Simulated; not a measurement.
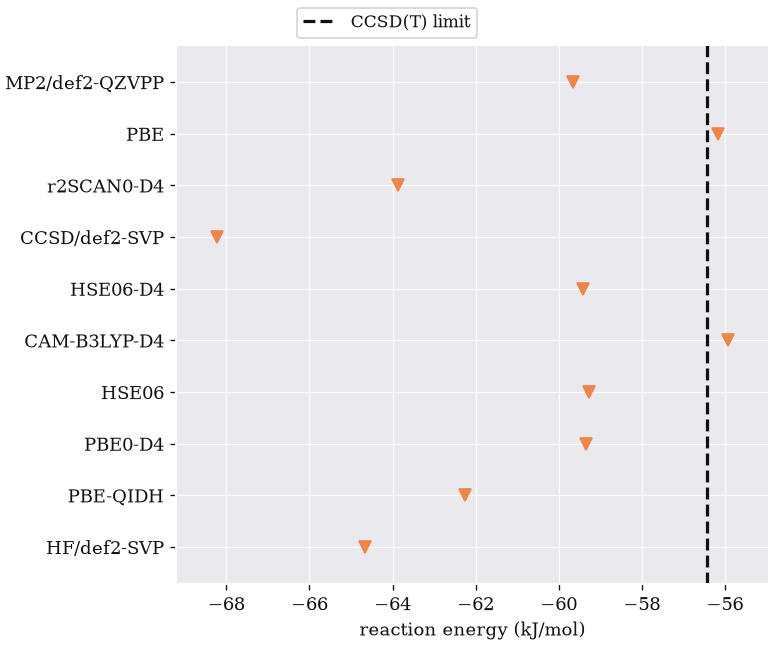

Electronic reaction energy of C₃H₆F₂O (FCCOCF) → C₃H₆F₂O (CCOC(F)F) (SMILES in brackets) at several levels (functionals in def2-TZVPP unless a basis is named), isolated molecules at PBE0-D4 triple-zeta geometries, minima by their frequencies, no zero-point or thermal terms. The line is frozen-core CCSD(T) at the basis limit (MP2 extrapolated from triple and quadruple zeta, plus CCSD(T) less MP2 in a smaller set). PBE-QIDH holds a correlation term that converges slowly with the basis, so part of the distance to the limit is basis error. No dispersion term is added to PBE, HSE06 and PBE-QIDH. The distance of MP2/def2-QZVPP, CCSD/def2-SVP and HF/def2-SVP to the limit includes basis error.

**What range do the values span, the line included?**

From −68.2 kJ/mol (CCSD/def2-SVP) to −55.9 kJ/mol (CAM-B3LYP-D4).

**Give the values.**

| level | kJ/mol | less CCSD(T) limit |
| --- | --- | --- |
| MP2/def2-QZVPP | −59.6 | −3.2 |
| PBE | −56.2 | 0.2 |
| r2SCAN0-D4 | −63.9 | −7.4 |
| CCSD/def2-SVP | −68.2 | −11.8 |
| HSE06-D4 | −59.4 | −3.0 |
| CAM-B3LYP-D4 | −55.9 | 0.5 |
| HSE06 | −59.3 | −2.9 |
| PBE0-D4 | −59.3 | −2.9 |
| PBE-QIDH | −62.3 | −5.8 |
| HF/def2-SVP | −64.7 | −8.3 |
| CCSD(T) limit | −56.4 | 0.0 |

Note: one conformer of each flexible molecule.
